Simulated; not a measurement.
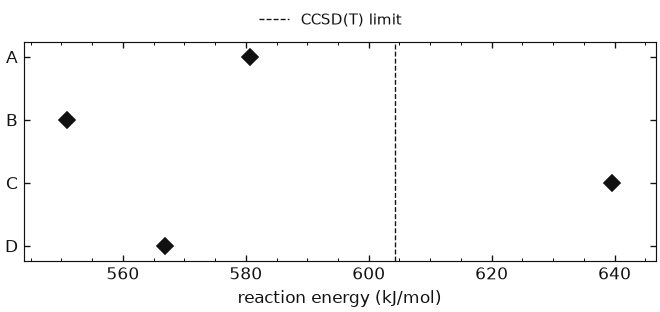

Electronic reaction energy of CH₄BFO (BOCF) → BH₂ ([BH2]) [doublet] + CH₂FO ([O]CF) [doublet] (SMILES in brackets) at several levels (functionals in def2-TZVPP unless a basis is named), isolated molecules at PBE0-D4 triple-zeta geometries, minima by their frequencies, no zero-point or thermal terms. The line is frozen-core CCSD(T) at the basis limit (MP2 extrapolated from triple and quadruple zeta, plus CCSD(T) less MP2 in a smaller set). No dispersion term is added to CAM-B3LYP and BLYP. The limit lies 12.7 kJ/mol from CCSD(T)/def2-TZVPP, so the line itself is uncertain by a part of that.

### The letters stand for BHLYP-D4, BLYP, CAM-B3LYP and MP2/def2-limit. Which is which?

A: CAM-B3LYP (580.7 kJ/mol); B: BLYP (551.0 kJ/mol); C: MP2/def2-limit (639.6 kJ/mol); D: BHLYP-D4 (566.9 kJ/mol).

Known limits of this run: one conformer of each flexible molecule.
